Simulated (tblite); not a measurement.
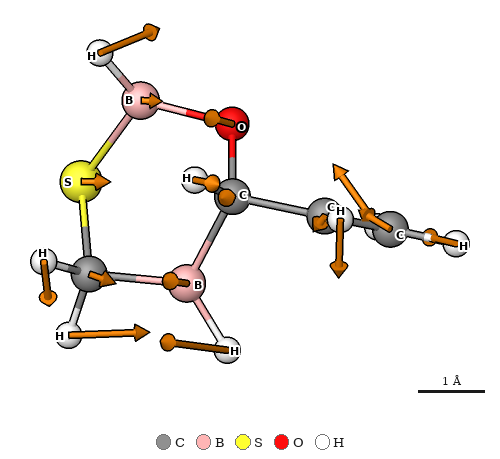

This is a relaxation of C₄H₈B₂OS. The starting structure is drawn; orange arrows show the displacements, at their true length. The two geometries are superimposed by the best rigid fit.

A ball-and-stick model, seen at a tilt.

These are results of GFN2-xTB geometry optimisation, gas phase in tblite, not measurements. 

Q: Atoms of which element are displaced furthest, and by how much?

A: Hydrogen: up to 1.92 Å, against 0.91 Å for oxygen.

Q: Describe the change and its energy.

A: An H atom moves most after the best rigid fit: 1.92 Å. By element the largest moves are H 1.92 Å, O 0.91 Å, B 0.83 Å, C 0.72 Å, S 0.48 Å. Near-neighbour distances that change, for instance: B–O 1.483 → 1.322 Å, B–S 1.898 → 1.800 Å, B–C 1.626 → 1.581 Å, B–C 1.589 → 1.559 Å. Bond angles that change, for instance: C–O–B 110.5° → 127.9°, S–B–O 116.3° → 126.8°, C–C–B 110.6° → 100.4°. Among other motions, torsion angles change about B–O by about 85°, C–O by about 85°, B–C by about 80°. The energy falls by 181.6 kJ/mol in 160 geometry steps. Cost: 1.1 s on 1 thread of Arm Neoverse V1 (shared host).
